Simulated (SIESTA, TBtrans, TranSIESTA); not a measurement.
**Green-function transport: 4 layers of LiF(001) between Ag(100) leads (relaxed at zero bias, lead layers held)**

A study of how the conductance of 4 layers of LiF(001) between Ag(100) leads (relaxed at zero bias, lead layers held) changes with the level of theory. The current runs along the third cell vector; the first and last atoms are layers of the leads.

Method: PBE, numerical atomic orbitals (DZP), PseudoDojo norm-conserving files converted to PSML; other levels are named step by step, in the first sound run; inputs show where later runs differ, in SIESTA 5.4.2, TranSIESTA 5.4.2 and TBtrans 5.4.2.

**1. The structure**

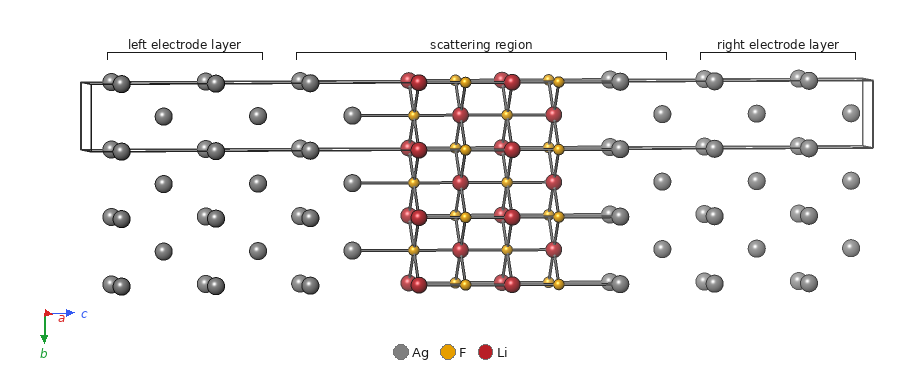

Start, viewed from the side, with the c axis across the page; silver grey, fluorine orange, lithium red. 1×3×1 cells are drawn. Some periodic images of atoms are drawn too.

The cell holds 20 atoms: 12 Ag, 4 F and 4 Li. Its edges and angles: a = 2.934 Å, b = 2.934 Å, c = 34.375 Å, α = 90.0°, β = 90.0°, γ = 90.0°. Regions: left electrode layer, 4 atoms (4 Ag); scattering region, 12 atoms (4 Ag, 4 F and 4 Li); right electrode layer, 4 atoms (4 Ag). The structure's axis is c.

**2. Relaxation with the leads held**

Contact distances set the coupling to the leads, so they are relaxed before any transport step; the lead layers are held so that they stay copies of the electrode cell.

Input file RELAX.fdf:

```
SystemLabel RELAX
NumberOfAtoms 20
NumberOfSpecies 3
%block ChemicalSpeciesLabel
  1 47 Ag
  2 9 F
  3 3 Li
%endblock ChemicalSpeciesLabel
LatticeConstant 1.0 Ang
%block LatticeVectors
  2.934493 0.000000 0.000000
  0.000000 2.934493 0.000000
  0.000000 0.000000 34.375000
%endblock LatticeVectors
AtomicCoordinatesFormat Ang
%block AtomicCoordinatesAndAtomicSpecies
  0.000000 0.000000 1.037500 1
  1.467247 1.467247 3.112500 1
  0.000000 0.000000 5.187500 1
  1.467247 1.467247 7.262500 1
  0.000000 0.000000 9.337500 1
  1.467247 1.467247 11.412500 1
  1.467247 1.467247 14.112500 2
  0.000000 0.000000 14.112500 3
  0.000000 0.000000 16.162500 2
  1.467247 1.467247 16.162500 3
  1.467247 1.467247 18.212500 2
  0.000000 0.000000 18.212500 3
  0.000000 0.000000 20.262500 2
  1.467247 1.467247 20.262500 3
  0.000000 0.000000 22.962500 1
  1.467247 1.467247 25.037500 1
  0.000000 0.000000 27.112500 1
  1.467247 1.467247 29.187500 1
  0.000000 0.000000 31.262500 1
  1.467247 1.467247 33.337500 1
%endblock AtomicCoordinatesAndAtomicSpecies
XC.Functional GGA
XC.Authors PBE
PAO.BasisSize DZP
PAO.EnergyShift 0.01 Ry
PAO.SplitNorm 0.15
Mesh.Cutoff 250 Ry
ElectronicTemperature 800 K
Spin non-polarized
MaxSCFIterations 70
SCF.MustConverge true
SCF.DM.Tolerance 0.001
SCF.H.Tolerance 0.01 eV
SCF.Mixer.Method Pulay
SCF.Mixer.Weight 0.05
SCF.Mixer.History 10
WriteMullikenPop 1
PAO.Polarization.NonPerturbative true
%block kgrid.MonkhorstPack
  6 0 0 0.0
  0 6 0 0.0
  0 0 2 0.0
%endblock kgrid.MonkhorstPack
Diag.ParallelOverK true
MD.TypeOfRun Broyden
MD.Steps 16
MD.MaxForceTol 0.08 eV/Ang
MD.MaxDispl 0.15 Ang
Geometry.Must.Converge false
WriteForces true
WriteMDXmol true
%block Geometry.Constraints
  atom [1 -- 4]
  atom [17 -- 20]
%endblock Geometry.Constraints
```

Command:

```sh
$ OMP_NUM_THREADS=1 mpirun -n 4 siesta RELAX.fdf > relax.out
```

The log of the run:

```text
[set-up: chosen lines alone; mixer, timer, moment and ruler lines and repeats of a warning are left out throughout]
                           *  WELCOME TO SIESTA  *
reinit: Reading from file RELAX.fdf
reinit: System Label: RELAX
Semicore shell(s) with  8 electrons included in the valence for Ag
Semicore shell(s) with  2 electrons included in the valence for Li
%block PAO.Basis                 # Define Basis set
# WARNING: This information might be incomplete!
Ag                    5                    # Species label, number of l-shells
 n=4   0   1                         # n, l, Nzeta
   2.481
   1.000
 n=5   0   2                         # n, l, Nzeta
   6.899      5.057
   1.000      1.000
 n=4   1   1                         # n, l, Nzeta
   2.799
   1.000
 n=5   1   1                         # n, l, Nzeta
   6.899
   1.000
 n=4   2   2                         # n, l, Nzeta
   4.369      2.859
   1.000      1.000
F                     3                    # Species label, number of l-shells
 n=2   0   2                         # n, l, Nzeta
   3.215      2.050
   1.000      1.000
 n=2   1   2                         # n, l, Nzeta
   3.929      2.489
   1.000      1.000
 n=3   2   1                         # n, l, Nzeta
   3.929
   1.000
Li                    3                    # Species label, number of l-shells
 n=1   0   1                         # n, l, Nzeta
   2.447
   1.000
 n=2   0   2                         # n, l, Nzeta
   8.986      6.783
   1.000      1.000
 n=2   1   1                         # n, l, Nzeta
   8.986
   1.000
%endblock PAO.Basis
siesta: System type = bulk
initatomlists: Number of atoms, orbitals, and projectors:     20   304   300
redata: Spin configuration                          = none
redata: Mesh Cutoff                                 =   250.0000 Ry
redata: Max. number of SCF Iter                     =       70
Total number of electrons:   268.000000
siesta: k-grid: Number of k-points = 46
  [ 1 -- 4 ]
  [ 17 -- 20 ]
                        Begin Broyden opt. move =      0
Attempting to read DM from file... Failed...
InitMesh: MESH = 30 x 30 x 360 = 324000
InitMesh: Mesh cutoff (required, used) =   250.000   288.854 Ry
[...]
iscf     Eharris(eV)        E_KS(eV)     FreeEng(eV)     dDmax    Ef(eV) dHmax(eV)
   scf:    1   -52463.483896   -53549.658168   -53549.748901  1.484314 -1.081418202.454623
   scf:    2   -37601.821288   -49235.547434   -49235.707077  3.052557 -0.820609560.399902
   scf:    3   -52446.775506   -53934.026940   -53934.095111  3.280942 -2.031206111.001121
   scf:    4   -54100.651412   -54049.237072   -54049.333323  0.189103 -2.360724 32.513501
   scf:    5   -54076.285102   -54064.893826   -54064.979254  0.138281 -2.651445 14.427900
   scf:    6   -54087.057576   -54081.258754   -54081.327784  0.434255 -3.509786  8.757309
   scf:    7   -54079.846391   -54081.739135   -54081.809801  0.148351 -3.630413 13.365913
   scf:    8   -54084.613530   -54083.928732   -54084.009446  0.031397 -3.588162  3.950785
   scf:    9   -54083.919546   -54084.003913   -54084.086477  0.007555 -3.570293  1.407658
   scf:   10   -54083.982320   -54084.009530   -54084.091749  0.012749 -3.519936  2.166042
   scf:   11   -54083.841637   -54084.031057   -54084.111120  0.006095 -3.523949  2.099958
   scf:   12   -54083.878592   -54084.039619   -54084.120966  0.021221 -3.503396  1.909753
[... 65 or more further cycles, with the geometry moves between them ...]
   scf:   10   -54084.100945   -54084.100930   -54084.183464  0.000044 -3.528384  0.003563
SCF Convergence by DM+H criterion
max |DM_out - DM_in|         :     0.0000441087
max |H_out - H_in|      (eV) :     0.0035634747
SCF cycle converged after 10 iterations
[...]
siesta: E_KS(eV) =           -54084.1009
[...]
Max    0.080129    constrained
[...]
Begin Broyden opt. move =      6
[...]
InitMesh: MESH = 30 x 30 x 360 = 324000
InitMesh: Mesh cutoff (required, used) =   250.000   288.854 Ry
[...]
iscf     Eharris(eV)        E_KS(eV)     FreeEng(eV)     dDmax    Ef(eV) dHmax(eV)
   scf:    1   -54084.060040   -54084.090874   -54084.172091  0.028323 -3.568040  1.016647
   scf:    2   -53942.113577   -54037.054877   -54037.111099  0.103031 -3.257198 63.444441
   scf:    3   -54084.601009   -54084.102954   -54084.184609  0.101656 -3.562610  0.315325
   scf:    4   -54084.104082   -54084.103821   -54084.185490  0.000250 -3.562350  0.252038
   scf:    5   -54084.104097   -54084.104060   -54084.185762  0.000325 -3.559529  0.173009
   scf:    6   -54084.104341   -54084.104230   -54084.185953  0.000222 -3.557440  0.110180
   scf:    7   -54084.104329   -54084.104332   -54084.186068  0.000711 -3.550854  0.027623
   scf:    8   -54084.104245   -54084.104323   -54084.186050  0.000127 -3.550619  0.052888
   scf:    9   -54084.103797   -54084.104202   -54084.185952  0.000173 -3.550649  0.109148
   scf:   10   -54084.104326   -54084.104346   -54084.186081  0.000154 -3.550558  0.013255
   scf:   11   -54084.104343   -54084.104345   -54084.186083  0.000046 -3.550627  0.001615
SCF Convergence by DM+H criterion
max |DM_out - DM_in|         :     0.0000459461
max |H_out - H_in|      (eV) :     0.0016147480
SCF cycle converged after 11 iterations
[...]
siesta: E_KS(eV) =           -54084.1043
[...]
Max    0.023194    constrained
[...]
outcoor: Relaxed atomic coordinates (Ang):
[...]
siesta: Final energy (eV):
siesta:  Band Struct. =   -8370.424242
siesta:       Kinetic =   19639.448448
siesta:       Hartree =   45164.287088
siesta:         Edftu =       0.000000
siesta:       Eso     =       0.000000
siesta:    Ext. field =       0.000000
siesta:         Exch. =   -7894.653304
siesta:         Corr. =    -456.392336
siesta:     Bulk bias =       0.000000
siesta:   Exch.-corr. =   -8351.045640
siesta:  Ion-electron = -111093.640877
siesta:       Ion-ion =     556.846635
siesta:       Ekinion =       0.000000
siesta: D3 dispersion =       0.000000
siesta:         Total =  -54084.104345
siesta:         Fermi =      -3.550627
[...]
WARNING: BASIS_ENTHALPY and BASIS_HARRIS_ENTHALPY files are deprecated. They will be removed in future releases.
[...]
Mulliken Atomic Populations:
Atom #   charge [q] valence [e]  Species
     1     0.000239   18.999761  Ag
     2    -0.001339   19.001339  Ag
     3     0.002354   18.997646  Ag
     4    -0.003002   19.003002  Ag
     5    -0.073414   19.073414  Ag
     6     0.147250   18.852750  Ag
     7    -0.345687    7.345687  F
     8     0.263092    2.736908  Li
     9    -0.385231    7.385231  F
    10     0.395760    2.604240  Li
    11    -0.385235    7.385235  F
    12     0.395748    2.604252  Li
    13    -0.345705    7.345705  F
    14     0.263107    2.736893  Li
    15     0.147274   18.852726  Ag
    16    -0.073440   19.073440  Ag
    17    -0.003013   19.003013  Ag
    18     0.002342   18.997658  Ag
    19    -0.001341   19.001341  Ag
    20     0.000242   18.999758  Ag
--------------------
 Total     0.000000
[...]
Job completed
Job completed
```

Elapsed: 3.7 min, on 4 MPI ranks of Arm Neoverse V1, shared host; peak memory 0.99 GiB.

Relaxation path:

| step | energy less that of the first step (eV) |
| --- | --- |
| 1 | 0.0000 |
| 2 | -0.0021 |
| 3 | -0.0114 |
| 4 | -0.0120 |
| 5 | -0.0157 |
| 6 | -0.0160 |

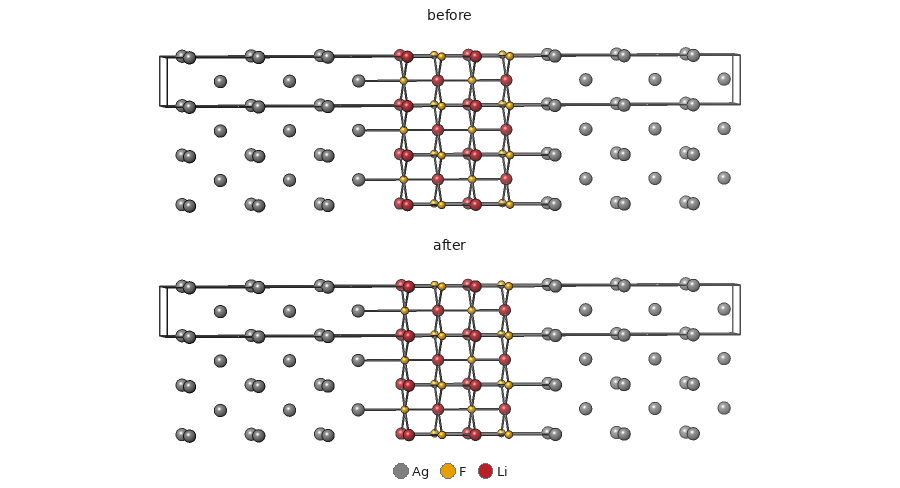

The structure before and after the relaxation, drawn at the same scale.

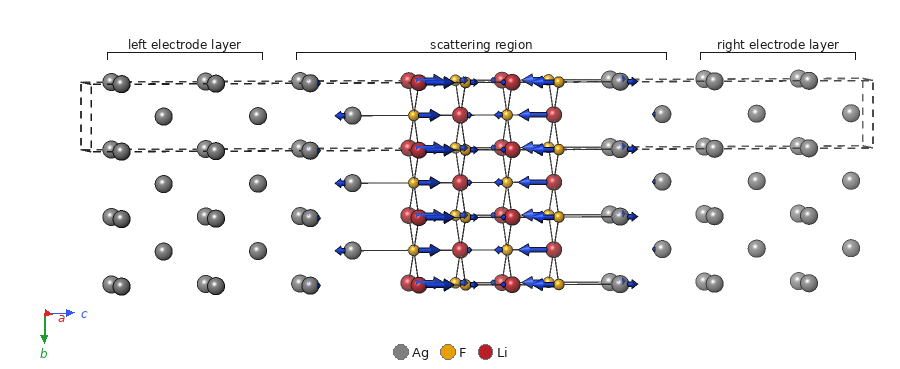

Displacements in the relaxation, exaggerated; the longest in the cell stands for 0.09 Å. 1×3×1 cells are drawn. Some periodic images of atoms are drawn too.

The atoms that moved most (Å):

| atom | dx | dy | dz | length |
| --- | --- | --- | --- | --- |
| Li8 | 0.000 | 0.000 | 0.086 | 0.086 |
| Li14 | 0.000 | 0.000 | -0.086 | 0.086 |
| F13 | 0.000 | 0.000 | -0.067 | 0.067 |
| F7 | 0.000 | 0.000 | 0.067 | 0.067 |
| Ag15 | 0.000 | 0.000 | 0.031 | 0.031 |
| Ag6 | 0.000 | 0.000 | -0.031 | 0.031 |
| F9 | 0.000 | 0.000 | 0.025 | 0.025 |
| F11 | 0.000 | 0.000 | -0.025 | 0.025 |

The relaxed structure:

```cif
data_structure
_symmetry_space_group_name_H-M 'P 1'
_symmetry_Int_Tables_number 1
_cell_length_a 2.9345
_cell_length_b 2.9345
_cell_length_c 34.3750
_cell_angle_alpha 90.000
_cell_angle_beta 90.000
_cell_angle_gamma 90.000
_cell_volume 296.01
loop_
_atom_site_label
_atom_site_type_symbol
_atom_site_fract_x
_atom_site_fract_y
_atom_site_fract_z
_atom_site_occupancy
Ag1 Ag 0.00000 0.00000 0.03018 1
Ag2 Ag 0.50000 0.50000 0.09055 1
Ag3 Ag 0.00000 0.00000 0.15091 1
Ag4 Ag 0.50000 0.50000 0.21127 1
Ag5 Ag 0.00000 0.00000 0.27191 1
Ag6 Ag 0.50000 0.50000 0.33109 1
F7 F 0.50000 0.50000 0.41249 1
Li8 Li 0.00000 0.00000 0.41305 1
F9 F 0.00000 0.00000 0.47091 1
Li10 Li 0.50000 0.50000 0.47063 1
F11 F 0.50000 0.50000 0.52909 1
Li12 Li 0.00000 0.00000 0.52937 1
F13 F 0.00000 0.00000 0.58751 1
Li14 Li 0.50000 0.50000 0.58695 1
Ag15 Ag 0.00000 0.00000 0.66892 1
Ag16 Ag 0.50000 0.50000 0.72809 1
Ag17 Ag 0.00000 0.00000 0.78873 1
Ag18 Ag 0.50000 0.50000 0.84909 1
Ag19 Ag 0.00000 0.00000 0.90945 1
Ag20 Ag 0.50000 0.50000 0.96982 1
```

Numbers from this step:

| Property | Result |
| --- | --- |
| free energy | -54084.1861 eV |
| Fermi energy | -3.551 eV |
| orbitals | 304 |
| largest force component on a free atom | 0.02319 eV/Å |
| geometry steps | 7 |

The path lists 6 of the run's 7 geometries; the energy of the last one is missing from the table. From the first geometry to the last the energy changes by -0.0194 eV.

**3. One principal layer of the lead**

This step: PBE, numerical atomic orbitals (DZP), PseudoDojo norm-conserving files converted to PSML; periodic bulk run (SIESTA 5.4.2).

System of this step: principal layer of the lead. The structure is cubic, space group Fm-3m (No. 225). The conventional cell has a = 4.150 Å, b = 4.150 Å, c = 4.150 Å, α = 90.00°, β = 90.00°, γ = 90.00°. Ag has 12 Ag at 2.93 Å nearest.

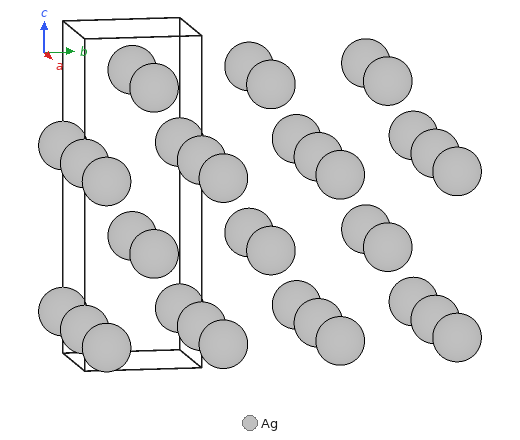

The cell of this step (silver light grey). 2×3×1 cells are drawn. Some periodic images of atoms are drawn too.

The half-infinite leads enter through self-energies, which come from the Hamiltonian of one bulk principal layer. This run also gives the lead's Fermi level, to which the junction is matched.

Input file ELEC.fdf:

```
SystemLabel ELEC
NumberOfAtoms 4
NumberOfSpecies 3
%block ChemicalSpeciesLabel
  1 47 Ag
  2 9 F
  3 3 Li
%endblock ChemicalSpeciesLabel
LatticeConstant 1.0 Ang
%block LatticeVectors
  2.934493 0.000000 0.000000
  0.000000 2.934493 0.000000
  0.000000 0.000000 8.300000
%endblock LatticeVectors
AtomicCoordinatesFormat Ang
%block AtomicCoordinatesAndAtomicSpecies
  0.000000 0.000000 1.037500 1
  1.467247 1.467247 3.112500 1
  0.000000 0.000000 5.187500 1
  1.467247 1.467247 7.262500 1
%endblock AtomicCoordinatesAndAtomicSpecies
XC.Functional GGA
XC.Authors PBE
PAO.BasisSize DZP
PAO.EnergyShift 0.01 Ry
PAO.SplitNorm 0.15
Mesh.Cutoff 300 Ry
ElectronicTemperature 300 K
Spin non-polarized
MaxSCFIterations 200
SCF.MustConverge true
SCF.DM.Tolerance 0.0001
SCF.H.Tolerance 0.001 eV
SCF.Mixer.Method Pulay
SCF.Mixer.Weight 0.05
SCF.Mixer.History 10
WriteMullikenPop 1
PAO.Polarization.NonPerturbative true
%block kgrid.MonkhorstPack
  10 0 0 0.0
  0 10 0 0.0
  0 0 12 0.0
%endblock kgrid.MonkhorstPack
Diag.ParallelOverK true
TS.HS.Save true
TS.DE.Save true
```

Command:

```sh
$ OMP_NUM_THREADS=1 mpirun -n 4 siesta ELEC.fdf > dzp.lead.out
```

The log of the run:

```text
[set-up: chosen lines alone; mixer, timer, moment and ruler lines and repeats of a warning are left out throughout]
                           *  WELCOME TO SIESTA  *
reinit: Reading from file ELEC.fdf
reinit: System Label: ELEC
Semicore shell(s) with  8 electrons included in the valence for Ag
Semicore shell(s) with  2 electrons included in the valence for Li
%block PAO.Basis                 # Define Basis set
# WARNING: This information might be incomplete!
Ag                    5                    # Species label, number of l-shells
 n=4   0   1                         # n, l, Nzeta
   2.481
   1.000
 n=5   0   2                         # n, l, Nzeta
   6.899      5.057
   1.000      1.000
 n=4   1   1                         # n, l, Nzeta
   2.799
   1.000
 n=5   1   1                         # n, l, Nzeta
   6.899
   1.000
 n=4   2   2                         # n, l, Nzeta
   4.369      2.859
   1.000      1.000
F                     3                    # Species label, number of l-shells
 n=2   0   2                         # n, l, Nzeta
   3.215      2.050
   1.000      1.000
 n=2   1   2                         # n, l, Nzeta
   3.929      2.489
   1.000      1.000
 n=3   2   1                         # n, l, Nzeta
   3.929
   1.000
Li                    3                    # Species label, number of l-shells
 n=1   0   1                         # n, l, Nzeta
   2.447
   1.000
 n=2   0   2                         # n, l, Nzeta
   8.986      6.783
   1.000      1.000
 n=2   1   1                         # n, l, Nzeta
   8.986
   1.000
%endblock PAO.Basis
siesta: System type = bulk
initatomlists: Number of atoms, orbitals, and projectors:      4    76    72
redata: Spin configuration                          = none
redata: Mesh Cutoff                                 =   300.0000 Ry
redata: Max. number of SCF Iter                     =      200
Total number of electrons:    76.000000
siesta: k-grid: Number of k-points = 660
Attempting to read DM from file... Failed...
InitMesh: MESH = 32 x 32 x 90 = 92160
InitMesh: Mesh cutoff (required, used) =   300.000   324.961 Ry
[...]
iscf     Eharris(eV)        E_KS(eV)     FreeEng(eV)     dDmax    Ef(eV) dHmax(eV)
   scf:    1   -16813.320232   -16851.165799   -16851.169109  1.344893 -0.320933 13.184916
   scf:    2   -16860.070717   -16855.728457   -16855.730987  0.179246 -0.621966 11.371244
   scf:    3   -16873.970710   -16868.509598   -16868.513023  0.853239 -1.947045  0.536641
   scf:    4   -16868.221364   -16868.425286   -16868.428471  0.082885 -2.102119  0.939258
   scf:    5   -16868.576825   -16868.511838   -16868.515224  0.074983 -2.140348  0.404751
   scf:    6   -16868.531860   -16868.528106   -16868.531487  0.037732 -2.114794  0.048035
   scf:    7   -16868.525503   -16868.527459   -16868.530846  0.013138 -2.123498  0.095260
   scf:    8   -16868.528783   -16868.528383   -16868.531768  0.007188 -2.115453  0.001961
mix: Pulay -- inversion failed, > SVD [rank/size] 4 / 7
   scf:    9   -16868.528383   -16868.528383   -16868.531768  0.000255 -2.115232  0.001056
   scf:   10   -16868.528383   -16868.528383   -16868.531768  0.000068 -2.115239  0.001562
   scf:   11   -16868.528383   -16868.528383   -16868.531768  0.000012 -2.115244  0.001638
   scf:   12   -16868.528383   -16868.528383   -16868.531768  0.000021 -2.115249  0.001446
   scf:   13   -16868.528383   -16868.528383   -16868.531769  0.000145 -2.115308  0.000026
   scf:   14   -16868.528383   -16868.528383   -16868.531769  0.000000 -2.115308  0.000023
SCF Convergence by DM+H criterion
max |DM_out - DM_in|         :     0.0000004717
max |H_out - H_in|      (eV) :     0.0000234105
SCF cycle converged after 14 iterations
[...]
siesta: E_KS(eV) =           -16868.5284
[...]
Max    0.003263    constrained
[...]
siesta: Final energy (eV):
siesta:  Band Struct. =   -2409.512007
siesta:       Kinetic =    5764.240798
siesta:       Hartree =    3974.361372
siesta:         Edftu =       0.000000
siesta:       Eso     =       0.000000
siesta:    Ext. field =       0.000000
siesta:         Exch. =   -2381.760631
siesta:         Corr. =    -137.866713
siesta:     Bulk bias =       0.000000
siesta:   Exch.-corr. =   -2519.627344
siesta:  Ion-electron =  -14013.649725
siesta:       Ion-ion =  -10073.853485
siesta:       Ekinion =       0.000000
siesta: D3 dispersion =       0.000000
siesta:         Total =  -16868.528383
siesta:         Fermi =      -2.115308
[...]
WARNING: BASIS_ENTHALPY and BASIS_HARRIS_ENTHALPY files are deprecated. They will be removed in future releases.
[...]
Mulliken Atomic Populations:
Atom #   charge [q] valence [e]  Species
     1    -0.000000   19.000000  Ag
     2     0.000000   19.000000  Ag
     3    -0.000000   19.000000  Ag
     4     0.000000   19.000000  Ag
--------------------
 Total    -0.000000
[...]
Job completed
Job completed
```

Elapsed: 17 s, on 4 MPI ranks; peak memory 0.7 GiB.

This step gave:

| Property | Result |
| --- | --- |
| free energy | -16868.5318 eV |
| Fermi energy | -2.115 eV |
| orbitals | 76 |
| largest coupling past the next principal layer | 0 eV |

SIESTA lists orbital radii in bohr. The longest on the lead's atoms, 6.90 bohr, is 3.65 Å, so two such orbitals overlap up to 7.30 Å; the nearest atoms of layers two apart are 10.58 Å apart. The projectors of the pseudopotentials let the Hamiltonian reach a little farther than the overlap.

The open system couples each principal layer to its neighbours alone. The stored Hamiltonian has no element past the next layer.

(Continued in part 2 of 4.)

[Logs are printed without paths, hosts, clocks, repeated set-up lines and the standing remarks that a program may print on its own settings, such as how far it seeks lower states.]

[Hosts, paths, dates, database ids (printed as entryN), source tags and the programs' standing remarks are cut or masked in the printed files.]

[The hand estimate by Mott's formula is printed only where it lies within 25 % of the full integral.]
